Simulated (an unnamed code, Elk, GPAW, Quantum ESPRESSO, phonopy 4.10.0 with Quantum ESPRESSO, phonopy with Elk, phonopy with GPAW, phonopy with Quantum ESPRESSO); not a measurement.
# GaSn (Pm-3m): zone-centre modes from displaced atoms

Wanted: relaxed cell and Γ modes of GaSn (Pm-3m), from more than one program.

Method: DFT LDA, plane waves, GBRV ultrasoft pseudopotentials (first level), in Quantum ESPRESSO 7.5.

The structure was built from a prototype and need not be the compound's stable phase.

**1. The structure**

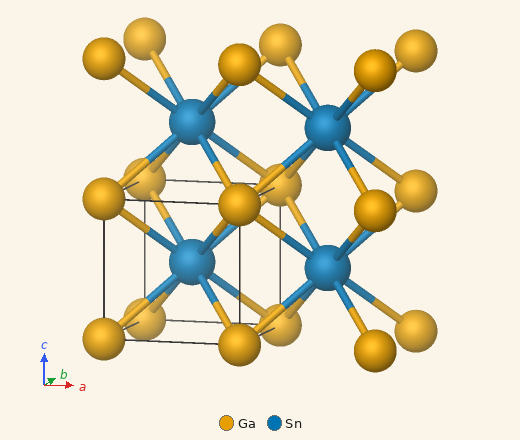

The starting structure, seen slightly off an axis (gallium orange, tin blue). 2×1×2 cells are drawn. Some periodic images of atoms are drawn too.

**2. A first look**

A cheap run with smearing and empty bands tells whether the crystal has a gap, which sets the smearing width and the k meshes later on.

This step: DFT LDA, scalar-relativistic, plane waves, PAW; PAW set soft_1 (unnamed code).

File input.yaml:

```yaml
crystal:
  lattice:
    - [3.54764772, 0.0, 0.0]
    - [0.0, 3.54764772, 0.0]
    - [0.0, 0.0, 3.54764772]
  atoms:
    - { symbol: Ga, position: [0.0, 0.0, 0.0] }
    - { symbol: Sn, position: [0.5, 0.5, 0.5] }
kpoints:
  mp_grid: { grid: [6, 6, 6] }
hamiltonian:
  xc: lda
  pseudopotentials: { kind: paw, paw: { folder: soft_1 }, xc_functional: pbe }
scf:
  occupations: { method: gaussian, width: 0.1 }
output:
  forces: true
  stress: true
  eigenvalues: true
```

On the command line:

```
dft run input.yaml --threads 2 --pin off --max-ram 5120MiB --backend cpu --events-out ev --progress --plain --runs-dir out
```

Numbers of over 12 decimals in the logs are rounded to 6 here.

Output:

```text
Engine: dft, x86_64-unknown-linux-gnu
Pseudopotentials: kind: paw
Pseudopotential: Ga, paw, valence charge 13, recommended cutoff 420 eV (normal), soft_1/Ga.paw
Pseudopotential: Sn, paw, valence charge 14, recommended cutoff 420 eV (normal), soft_1/Sn.paw
Functional definition: SPW92
  exchange = slater_x
  correlation = pw_c
Crystal: 2 atoms, lattice volume = 44.650 Å³
Basis set: ecut = 420 eV, 895 PW (Γ)
Bands: 18, of which v1, the nominal top of the filled ones, is band 14 counted from 1 (13 counted from 0)
Symmetry: 48 space group operations
Space group: Pm-3m (ITA 221), of the structure as read, at distance tolerance 3.5e-5 Å
k-points: 20 of 216
Non-local potential: Ga, projectors of the file, l = 0: 2, l = 1: 2, l = 2: 3, l = 3: 1
Non-local potential: Sn, projectors of the file, l = 0: 2, l = 1: 2, l = 2: 2, l = 3: 1
[...]
E_core_change = 2.153372  (= ΣΔE_core)
  E_smearing   = -0.010938  (= −TS)
  E_closure    = 0.000000  (closes the sum)
  Σ components = -9586.357438   (vs F -9586.357438, Δ=0.00e0)
--- Forces (eV/Å), atoms counted from 1 ---
  atom   1  Ga    -0.00000000     0.00000000    -0.00000000
  atom   2  Sn     0.00000000    -0.00000000    -0.00000000
  max |Σ_I F_I| component: 4.89e-29 eV/Å
--- Stress (GPa, compression-positive) ---
       -2.343043      -0.000000       0.000000
        0.000000      -2.343043       0.000000
       -0.000000       0.000000      -2.343043
  P = ⅓ Tr σ = -2.3430 GPa (-23.430 kbar)
--- Band table (eV; the first three rows and the last of 20) ---
  k-point 0: bands = [... 10 lower, -0.7919, 9.8841, 10.9390, 10.9390, 10.9390, 15.3434, 15.3434, 20.7092, ... 4 higher]
  k-point 1: bands = [... 10 lower, -0.4499, 7.6099, 11.3255, 11.3255, 11.7804, 15.6196, 17.6444, 19.0864, ... 4 higher]
  k-point 2: bands = [... 10 lower, 0.5735, 4.7648, 12.4543, 12.4543, 12.7726, 16.4542, 16.5190, 16.6624, ... 4 higher]
  k-point 19: bands = [... 10 lower, 6.0731, 7.1134, 9.2791, 9.2791, 9.2791, 10.0962, 10.0962, 10.0962, ... 4 higher]
[key lines of the parts left out:]
SCF converged after 8 iterations
Free energy (F): -9586.357438 eV
Fermi energy:    10.654511 eV
```

Elapsed: 0.73 s, on 2 threads of AMD EPYC 7B13 (Zen 3), shared host; peak memory 0.35 GiB.

Worked out from the results:

- pressure: -2.343 GPa
- volume per atom: 22.33 Å³
- gap on the k-mesh: 0 eV

No gap opens on this mesh, so smearing is kept; the start stands at -2.3 GPa.

**3. Relaxing the cell, Quantum ESPRESSO LDA**

A level has its own equilibrium cell, which is sought here; levels that aren't relaxed below take the first one's cell. Plane waves with GBRV ultrasoft potentials: the basis doesn't move with the atoms and converges with the cutoff.

This step: DFT LDA, plane waves, GBRV ultrasoft pseudopotentials (Quantum ESPRESSO 7.5).

File relax.py:

```python
import os
import numpy as np
from ase.io import read, write
from ase.calculators.espresso import Espresso, EspressoProfile
from ase.constraints import FixSymmetry
from ase.optimize import BFGS
from ase.filters import FrechetCellFilter

def calculator(label):
    return Espresso(profile=EspressoProfile(command='mpirun -n 2 pw.x -nk 2', pseudo_dir=os.path.abspath('pseudo')), directory=label,
                    pseudopotentials={'Ga': 'Ga.upf', 'Sn': 'Sn.upf'}, kpts=(12, 12, 12),
                    input_data=dict(ecutwfc=61.0, ecutrho=366.0, occupations='smearing', smearing='fd', degauss=0.00735, conv_thr=1e-10,
                                    mixing_beta=0.7, electron_maxstep=200, tprnfor=True, tstress=True))

atoms = read('POSCAR')
atoms.set_constraint(FixSymmetry(atoms, symprec=1e-3))
atoms.calc = calculator('relax')
opt = BFGS(FrechetCellFilter(atoms), trajectory='relax.traj')
if not opt.run(fmax=0.002, steps=80):
    raise RuntimeError('relaxation not converged')
print('cell', atoms.cell.cellpar().round(4), 'volume per atom', round(atoms.get_volume() / len(atoms), 4))
```

File POSCAR:

```
Ga Sn
 1.0000000000000000
     3.5476477200000001    0.0000000000000000    0.0000000000000000
     0.0000000000000000    3.5476477200000001    0.0000000000000000
     0.0000000000000000    0.0000000000000000    3.5476477200000001
 Ga  Sn 
   1   1
Direct
  0.0000000000000000  0.0000000000000000  0.0000000000000000
  0.5000000000000000  0.5000000000000000  0.5000000000000000
```

On the command line:

```
python relax.py
```

Output:

```text
[clock times left out]
Step          Energy          fmax
BFGS:    0    -7807.889676        0.296461
BFGS:    1    -7807.892881        0.250059
BFGS:    2    -7807.899282        0.016199
BFGS:    3    -7807.899463        0.000316
cell [ 3.5024  3.5024  3.5024 90.     90.     90.    ] volume per atom 21.4817
```

Step by step:

| step | energy less that of the first step (eV) | volume (Å³) |
| --- | --- | --- |
| 1 | 0.0000 | 44.65 |
| 2 | -0.0032 | 44.37 |
| 3 | -0.0096 | 42.87 |
| 4 | -0.0098 | 42.96 |

| conventional cell, symmetrised | before | after | change |
| --- | --- | --- | --- |
| a (Å) | 3.548 | 3.502 | -1.3 % |
| b (Å) | 3.548 | 3.502 | -1.3 % |
| c (Å) | 3.548 | 3.502 | -1.3 % |
| volume (Å³/atom) | 22.33 | 21.48 | -3.8 % |

The relaxed structure:

```xyz
2
Lattice="3.5024 0.0000 0.0000 0.0000 3.5024 0.0000 0.0000 0.0000 3.5024" Properties=species:S:1:pos:R:3 pbc="T T T"
Ga    0.0000    0.0000    0.0000
Sn    1.7512    1.7512    1.7512
```

Worked out from the results:

```
volume per atom : 21.48 Å³
```

The cutoff is raised for this step, since the stress converges more slowly than the forces and a low one would shrink the cell.

**4. Displaced cells, Quantum ESPRESSO LDA (own cell)**

At the zone centre all cells move alike, so single atoms of the unit cell are moved, by 0.02 Å along the few directions that symmetry leaves unlike.

File forces.py:

```python
import os
import numpy as np
from ase.io import read, write
from ase.calculators.espresso import Espresso, EspressoProfile
from glob import glob

def calculator(label):
    return Espresso(profile=EspressoProfile(command='mpirun -n 2 pw.x -nk 2', pseudo_dir=os.path.abspath('pseudo')), directory=label,
                    pseudopotentials={'Ga': 'Ga.upf', 'Sn': 'Sn.upf'}, kpts=(12, 12, 12),
                    input_data=dict(ecutwfc=45.0, ecutrho=270.0, occupations='smearing', smearing='fd', degauss=0.00735, conv_thr=1e-10,
                                    mixing_beta=0.7, electron_maxstep=200, tprnfor=True, tstress=False))

forces = []
for name in sorted(glob('POSCAR-*')):
    atoms = read(name, format='vasp')
    atoms.calc = calculator(name.replace('POSCAR', 'disp'))
    forces.append(atoms.get_forces())
    print(name, 'energy', round(atoms.get_potential_energy(), 6), 'eV  largest force', round(float(abs(forces[-1]).max()), 5), 'eV/A', flush=True)
np.save('forces.npy', np.array(forces))
```

File POSCAR:

```
Ga Sn
 1.0000000000000000
     3.5024051000000007    0.0000000000000000    0.0000000000000000
     0.0000000000000000    3.5024051000000007    0.0000000000000000
     0.0000000000000000    0.0000000000000000    3.5024051000000007
 Ga  Sn 
   1   1
Direct
  0.0000000000000000  0.0000000000000000  0.0000000000000000
  0.5000000000000000  0.5000000000000000  0.5000000000000000
```

File displace.py:

```python
import phonopy
from phonopy.interface.calculator import read_crystal_structure, write_supercells_with_displacements

cell, info = read_crystal_structure('POSCAR', interface_mode='vasp')
ph = phonopy.Phonopy(cell, supercell_matrix=[1, 1, 1], primitive_matrix='P')
ph.generate_displacements(distance=0.02)
write_supercells_with_displacements('vasp', ph.supercell, ph.supercells_with_displacements)
ph.save('phonopy_disp.yaml')
print(len(ph.supercells_with_displacements), 'displaced supercells of', len(ph.supercell), 'atoms')
```

On the command line:

```
python displace.py
python forces.py
```

Output:

```text
POSCAR-001 energy -7807.762106 eV  largest force 0.03313 eV/A
POSCAR-002 energy -7807.76212 eV  largest force 0.03307 eV/A
```

The largest force component is 0.033 eV/Å. The forces are taken at 45 Ry, well under the cutoff of the relaxation, so they carry a larger basis error.

**5. Force constants by phonopy, Quantum ESPRESSO LDA (own cell)**

Forces over shifts give the constants, symmetry fills in the rest, and the drift of the forces is removed so that the acoustic modes vanish at Γ.

File phonons.py:

```python
import numpy as np
import phonopy

ph = phonopy.load('phonopy_disp.yaml', produce_fc=False, is_nac=False)
f = np.load('forces.npy')
ph.forces = f - f.mean(axis=1, keepdims=True)
ph.produce_force_constants()
ph.symmetrize_force_constants()
ph.run_qpoints([[0, 0, 0]])
print('THz', np.round(ph.qpoints.frequencies[0], 3))
ph.set_irreps([0, 0, 0], degeneracy_tolerance=0.05)
ph.show_irreps()
```

On the command line:

```
python phonons.py
```

Output:

```text
THz [-0.    -0.     0.     3.034  3.034  3.034]

-------------------------------
  Irreducible representations
-------------------------------
q-point: [0. 0. 0.]
Point group: m-3m
Point group at q-point: m-3m

Original rotation matrices:

     1         2         3         4         5         6
 --------  --------  --------  --------  --------  --------
  1  0  0  -1  0  0   0 -1  0   0  1  0  -1  0  0   1  0  0
  0  1  0   0 -1  0   1  0  0  -1  0  0   0 -1  0   0  1  0
  0  0  1   0  0 -1   0  0  1   0  0 -1   0  0  1   0  0 -1

     7         8         9        10        11        12
 --------  --------  --------  --------  --------  --------
  0  1  0   0 -1  0   1  0  0  -1  0  0   0 -1  0   0  1  0
 -1  0  0   1  0  0   0 -1  0   0  1  0  -1  0  0   1  0  0
  0  0  1   0  0 -1   0  0 -1   0  0  1   0  0 -1   0  0  1

    13        14        15        16        17        18
 --------  --------  --------  --------  --------  --------
 -1  0  0   1  0  0   0  1  0   0 -1  0   0  0  1   0  0 -1
  0  1  0   0 -1  0   1  0  0  -1  0  0   1  0  0  -1  0  0
  0  0 -1   0  0  1   0  0 -1   0  0  1   0  1  0   0 -1  0

    19        20        21        22        23        24
 --------  --------  --------  --------  --------  --------
  0  0  1   0  0 -1   0  0  1   0  0 -1   0  0  1   0  0 -1
  0 -1  0   0  1  0  -1  0  0   1  0  0   0  1  0   0 -1  0
  1  0  0  -1  0  0   0 -1  0   0  1  0  -1  0  0   1  0  0

    25        26        27        28        29        30
 --------  --------  --------  --------  --------  --------
  0  0 -1   0  0  1   0  0 -1   0  0  1   0  0 -1   0  0  1
  1  0  0  -1  0  0   0 -1  0   0  1  0  -1  0  0   1  0  0
  0 -1  0   0  1  0  -1  0  0   1  0  0   0  1  0   0 -1  0

    31        32        33        34        35        36
 --------  --------  --------  --------  --------  --------
  0  0 -1   0  0  1   0  1  0   0 -1  0   1  0  0  -1  0  0
[...]
37        38        39        40        41        42
 --------  --------  --------  --------  --------  --------
[...]
43        44        45        46        47        48
 --------  --------  --------  --------  --------  --------
[...]
Transformation matrix:

 1.000  0.000  0.000
 0.000  1.000  0.000
 0.000  0.000  1.000

Rotation matrices after transformation matrix:

     E         i        C4        S4       C4^2       sgh
 --------  --------  --------  --------  --------  --------
[...]
C4        S4       C4^2       sgh       C2        sgd
 --------  --------  --------  --------  --------  --------
[...]
C4^2       sgh       C2        sgd       C3        S6
 --------  --------  --------  --------  --------  --------
[...]
C2        sgd       C3        S6        C4        S4
 --------  --------  --------  --------  --------  --------
[...]
C3        S6        C2        sgd       C3        S6
 --------  --------  --------  --------  --------  --------
[...]
C4        S4        C3        S6        C4        S4
 --------  --------  --------  --------  --------  --------
[...]
0  1  0   0 -1  0   0  0  1   0  0 -1   0  0  1   0  0 -1
  1  0  0  -1  0  0   1  0  0  -1  0  0   0 -1  0   0  1  0

    C3        S6        C2        sgd       C3        S6
 --------  --------  --------  --------  --------  --------
  0 -1  0   0  1  0  -1  0  0   1  0  0   0 -1  0   0  1  0
  0  0  1   0  0 -1   0  0  1   0  0 -1   0  0 -1   0  0  1
 -1  0  0   1  0  0   0  1  0   0 -1  0   1  0  0  -1  0  0

    C2        sgd       C3        S6        C4        S4
 --------  --------  --------  --------  --------  --------
 -1  0  0   1  0  0   0  1  0   0 -1  0   1  0  0  -1  0  0
  0  0 -1   0  0  1   0  0 -1   0  0  1   0  0 -1   0  0  1
  0 -1  0   0  1  0  -1  0  0   1  0  0   0  1  0   0 -1  0

Character table:

  1 (  -0.000): T1u
    ( 3,   0.0) ( 3, 180.0) ( 1,   0.0) ( 1, 180.0) ( 1, 180.0) ( 1,   0.0)
    ( 1,   0.0) ( 1, 180.0) ( 1, 180.0) ( 1,   0.0) ( 1, 180.0) ( 1,   0.0)
    ( 1, 180.0) ( 1,   0.0) ( 1, 180.0) ( 1,   0.0) ( 0,   0.0) ( 0,   0.0)
    ( 1, 180.0) ( 1,   0.0) ( 0,   0.0) ( 0,   0.0) ( 1,   0.0) ( 1, 180.0)
    ( 0,   0.0) ( 0,   0.0) ( 1, 180.0) ( 1,   0.0) ( 0,   0.0) ( 0,   0.0)
    ( 1,   0.0) ( 1, 180.0) ( 0,   0.0) ( 0,   0.0) ( 1,   0.0) ( 1, 180.0)
    ( 0,   0.0) ( 0,   0.0) ( 1, 180.0) ( 1,   0.0) ( 0,   0.0) ( 0,   0.0)
    ( 1, 180.0) ( 1,   0.0) ( 0,   0.0) ( 0,   0.0) ( 1,   0.0) ( 1, 180.0)

  4 (   3.034): T1u
    ( 3,   0.0) ( 3, 180.0) ( 1,   0.0) ( 1, 180.0) ( 1, 180.0) ( 1,   0.0)
    ( 1,   0.0) ( 1, 180.0) ( 1, 180.0) ( 1,   0.0) ( 1, 180.0) ( 1,   0.0)
    ( 1, 180.0) ( 1,   0.0) ( 1, 180.0) ( 1,   0.0) ( 0,   0.0) ( 0,   0.0)
    ( 1, 180.0) ( 1,   0.0) ( 0,   0.0) ( 0,   0.0) ( 1,   0.0) ( 1, 180.0)
    ( 0,   0.0) ( 0,   0.0) ( 1, 180.0) ( 1,   0.0) ( 0,   0.0) ( 0,   0.0)
    ( 1,   0.0) ( 1, 180.0) ( 0,   0.0) ( 0,   0.0) ( 1,   0.0) ( 1, 180.0)
    ( 0,   0.0) ( 0,   0.0) ( 1, 180.0) ( 1,   0.0) ( 0,   0.0) ( 0,   0.0)
    ( 1, 180.0) ( 1,   0.0) ( 0,   0.0) ( 0,   0.0) ( 1,   0.0) ( 1, 180.0)
```

Numbers from this step:

| Property | Result |
| --- | --- |
| highest optical zone-centre mode (no LO-TO term) | 101.2 cm⁻¹ |
| lowest optical zone-centre mode | 101.2 cm⁻¹ |

No LO-TO term; unit eigenvectors of the mass-weighted matrix. Modes at Γ, with each element's share of the kinetic energy:

| mode | frequency (cm⁻¹) | symmetry | Ga % | Sn % |
| --- | --- | --- | --- | --- |
| 1 | 0.0 | T1u | 37 | 63 |
| 2 | 0.0 | T1u | 37 | 63 |
| 3 | 0.0 | T1u | 37 | 63 |
| 4 | 101.2 | T1u | 63 | 37 |
| 5 | 101.2 | T1u | 63 | 37 |
| 6 | 101.2 | T1u | 63 | 37 |

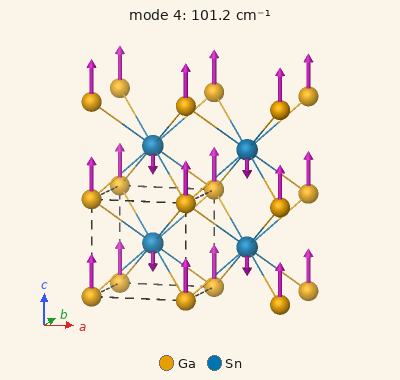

Displacement patterns of mode 4 at Γ; arrows are exaggerated. 2×1×2 cells are drawn. Some periodic images of atoms are drawn too.

The lowest optical mode at Γ lies at 101 cm⁻¹.

**6. Forces on displaced atoms, GPAW LDA**

Plane waves don't move with the atoms and converge with the cutoff; the PAW setups add fixed atomic parts.

This step: DFT LDA, scalar-relativistic, plane waves, GPAW PAW setups (GPAW 26.7.0).

File forces.py:

```python
import os
import numpy as np
from ase.io import read, write
from gpaw import GPAW, PW, FermiDirac
from glob import glob
from ase.parallel import parprint, world

def calculator(label):
    return GPAW(mode=PW(500), xc='LDA', kpts={'size': (12, 12, 12), 'gamma': True}, occupations=FermiDirac(0.1),
                convergence={'forces': 1e-4, 'density': 1e-7}, maxiter=200, txt=label + '.txt')

forces = []
for name in sorted(glob('POSCAR-*')):
    atoms = read(name, format='vasp')
    atoms.calc = calculator(name.replace('POSCAR', 'disp'))
    forces.append(atoms.get_forces())
    parprint(name, 'energy', round(atoms.get_potential_energy(), 6), 'eV  largest force', round(float(abs(forces[-1]).max()), 5), 'eV/A', flush=True)
if world.rank == 0:
    np.save('forces.npy', np.array(forces))
```

POSCAR is that of step 4.

displace.py is that of step 4.

On the command line:

```
python displace.py
mpirun -n 2 gpaw python forces.py
```

Output:

```text
POSCAR-001 energy -8.18945 eV  largest force 0.03358 eV/A
POSCAR-002 energy -8.18945 eV  largest force 0.03358 eV/A
```

Worked out from the results:

```yaml
net_force_left_over_by_displaced_cell: 0, 0 eV/Å
```

The largest force component is 0.034 eV/Å.

[end of part 1 of 2]

[Host names and launcher messages were left out of these logs when they were recorded.]

[Logs are printed without paths, hosts, clocks, repeated set-up lines and the standing remarks that a program may print on its own settings, such as how far it seeks lower states.]

[Hosts, paths, dates, database ids (printed as entryN), source tags and the programs' standing remarks are cut or masked in the printed files.]
